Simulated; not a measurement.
# Layer-resolved density of states of La/Nb(110)

The density of states of La/Nb(110), projected onto the atoms of each layer (PBE, 6 × 6 k-points in the plane). Symbols along the top name the layers, the dashed line is the Fermi level. The brightest or darkest 1 % of values share one colour.

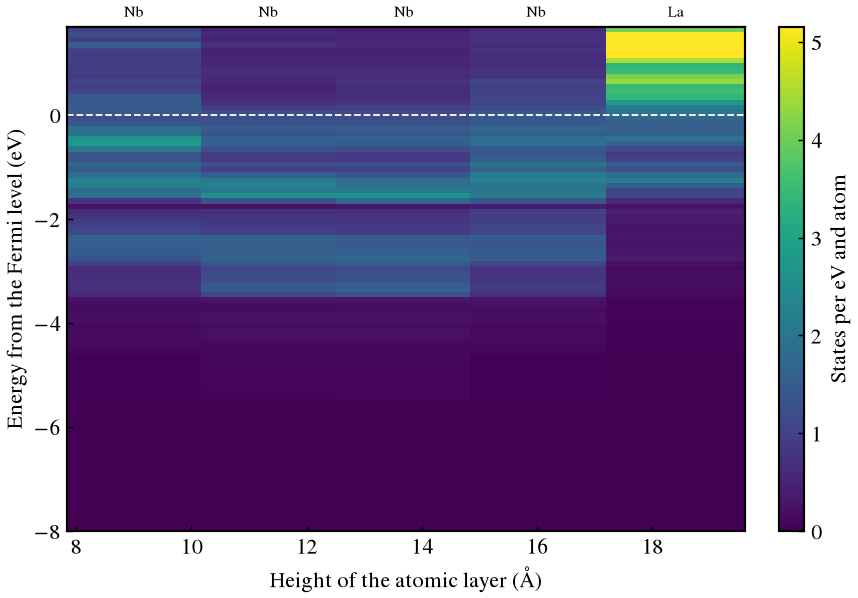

Within 1 eV of the Fermi level the La layer at 18.4 Å (one atom a cell, where full layers have four) has the most states, 2.36 per eV and atom, and the Nb layers at 11.3 and 13.7 Å the fewest, 0.97. There is one La atom to 30.8 Å² of surface. La sits on the upper face alone, in hollows; whether it would rather sit elsewhere isn't told here. The lower face is bare. Only some of the empty bands were computed, so the map stops below the last of them and may lack states near its top.

The run (relaxation of atoms and DOS, PBE, LaNb16, 17 atoms, k-mesh 6×6×1, cutoff 420 eV) took 11 min on 4 threads of Arm Neoverse V1, shared host.
